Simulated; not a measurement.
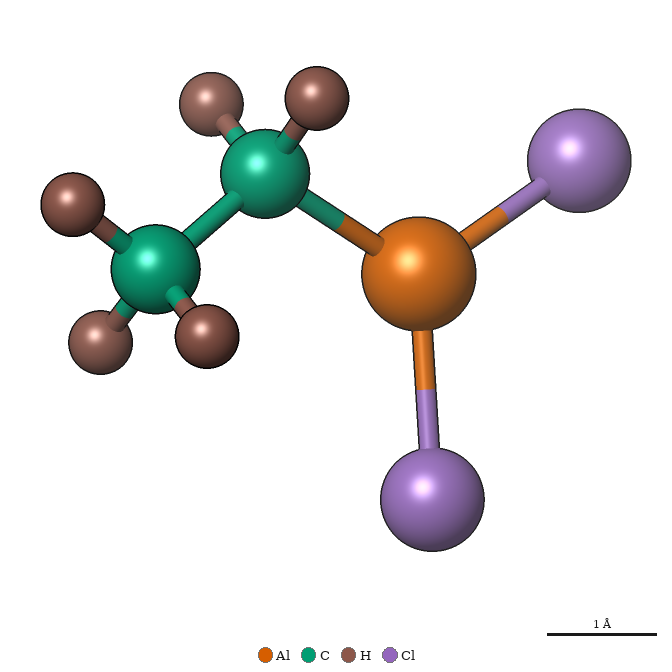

Rendered structure (ball-and-stick style). Every bond is drawn as one stick, whatever its order.

Question: Which formula does it have?

Answer: C₂H₅AlCl₂, 10 atoms: 2 carbon, 5 hydrogen, 1 aluminium and 2 chlorine.

Question: Give the symmetry (Schoenflies symbol).

Answer: Cs.

Question: Count the bonded pairs by element.

Answer: 5 C–H, 2 Al–Cl, 1 C–Al, 1 C–C. Sticks follow a distance rule.

Question: How many atoms are distinct by symmetry?

Answer: 8: 1 Al, 1 C, 1 C, 2 H, 1 Cl, 1 Cl, 2 H, 1 H.

The parts below concern this one geometry. Atoms keep their numbers from picture to picture. The geometry was computed by an optimisation with PBE0-D4/def2-TZVP.

**Geometry**

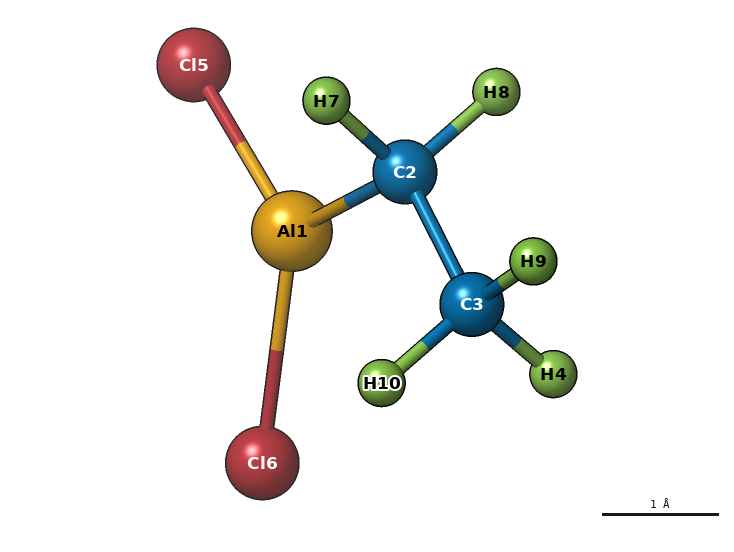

Atoms carry their numbers in the input.

Question: What is the geometry at C3?

Answer: C3 has 4 neighbours (C2 at 1.53, H4 at 1.09, H9 at 1.09, H10 at 1.09 Å); the arrangement is tetrahedral.

Question: Describe the coordination of atom 1.

Answer: Al1 has 3 neighbours (C2 at 1.94, Cl5 at 2.09, Cl6 at 2.09 Å); the arrangement is trigonal planar.

Question: Describe the coordination of atom 2.

Answer: C2 has 4 neighbours (Al1 at 1.94, C3 at 1.53, H7 at 1.10, H8 at 1.10 Å); the arrangement is tetrahedral.

Question: What is the dihedral angle Cl5–Al1–C2–C3?

Answer: 180° in size, that is anti.

**Dipole moment**

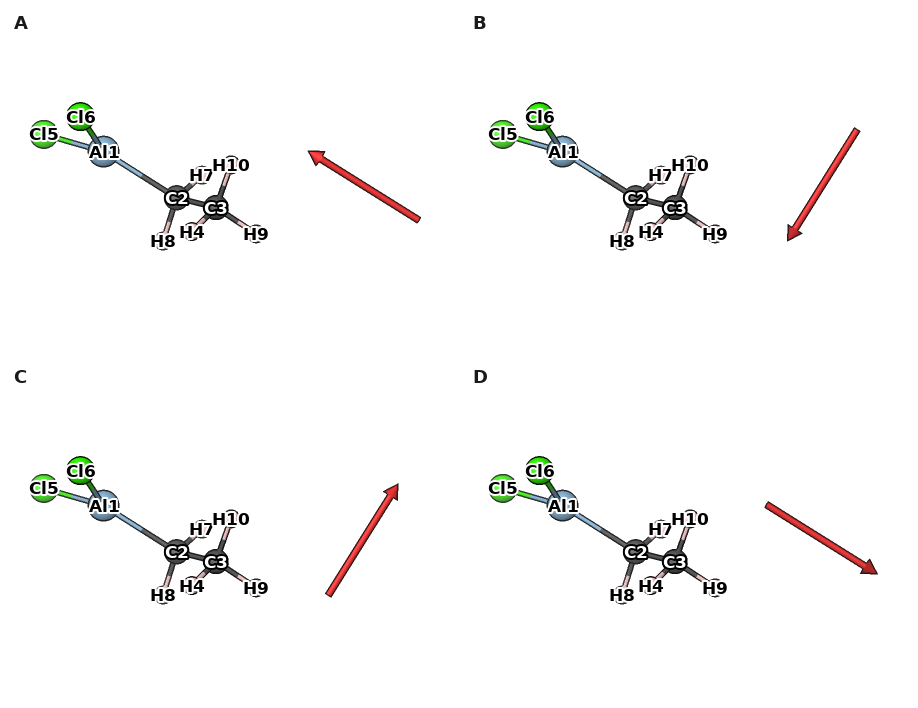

The same molecule four times, each with an arrow. Level of theory: RKS PBE0-D4/def2-TZVP.

Question: Which arrow points along the dipole moment, from the negative to the positive end?

Answer: D. The dipole moment is 2.14 D; it points from the side of Cl5, Cl6 to the side of H9 (the outermost atoms at the two ends).

**Charges**

The questions are on Mulliken charges. Method: RKS PBE0-D4/def2-TZVP.

List the Mulliken charges.

| atom | value (e) |
| --- | --- |
| Al1 | 0.60 |
| C2 | −0.42 |
| C3 | −0.35 |
| H4 | 0.13 |
| Cl5 | −0.25 |
| Cl6 | −0.24 |
| H7 | 0.14 |
| H8 | 0.14 |
| H9 | 0.13 |
| H10 | 0.13 |

**Vibrations**

Harmonic vibrations computed with RKS PBE0-D4/def2-TZVP at a stationary point of the same level.

Question: How many vibrational modes are there, and where do they lie?

Answer: 24 modes: 30, 90, 145, 146, 235, 269, 419, 594, 603, 664, 933, 966, 1042, 1226, 1250, 1412, 1434, 1490, 1499, 3031, 3046, 3067, 3112, 3123 cm⁻¹.

**Electronic properties**

Properties computed with RKS PBE0-D4/def2-TZVPP.

Question: Estimate the dispersion correction.

Answer: −19.5 kJ/mol.

Question: Estimate the HOMO energy (Kohn–Sham orbital).

Answer: −8.30 eV.

Question: Estimate the LUMO energy (Kohn–Sham orbital).

Answer: −0.87 eV.

Mulliken values depend strongly on the basis set and can even reverse the polarity of a bond.

Wall times with 10 atoms in the input: PBE0-D4/def2-TZVPP, 7.5 s; PBE0-D4/def2-TZVP vibrational analysis, 5.1 min; PBE0-D4/def2-TZVP, 5.2 min. They ran on 4 threads of Intel Xeon at 2.5 GHz. Launch command: `dft run in.yaml --threads 4 --pin off --events-out ev --progress --plain --max-ram 9574MiB`. This isn't a like-for-like benchmark. The hosts were shared, so the times are rough. The program was a development build.
